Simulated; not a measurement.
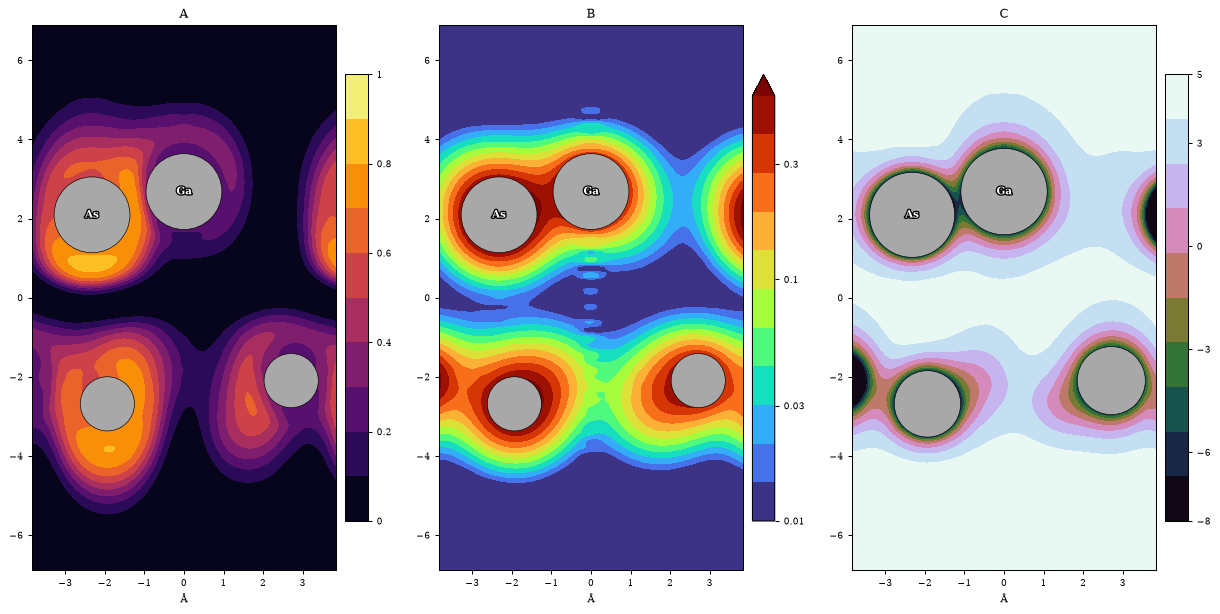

GaAs (slab): 3 fields on the (110) plane of the calculation cell, a cut from vacuum to vacuum, with unlabelled colour scales. Grey discs cover the atomic cores.

A point of a scan over the structure, not its minimum; PAW files of the earlier set (soft_1).

Method: DFT PBE+D3(BJ), scalar-relativistic, plane waves, PAW.

### The panels show electron localisation function, electrostatic potential energy of an electron and valence pseudo-density in some order. Assign them.

Panel A: electron localisation function. Panel B: valence pseudo-density. Panel C: electrostatic potential energy of an electron (low next to the atoms, rising into the space between them). From the grid: Ga–As (2.40 Å): ρ is about 0.53 e/Å³ halfway; the ELF is about 0.70 at the midpoint.

The PBE+D3(BJ) single point behind this (4 atoms in its input) needed 30 s of wall time on one thread of Arm Neoverse V1, with a peak memory of 0.49 GiB. The host was shared, and the program was a development build.
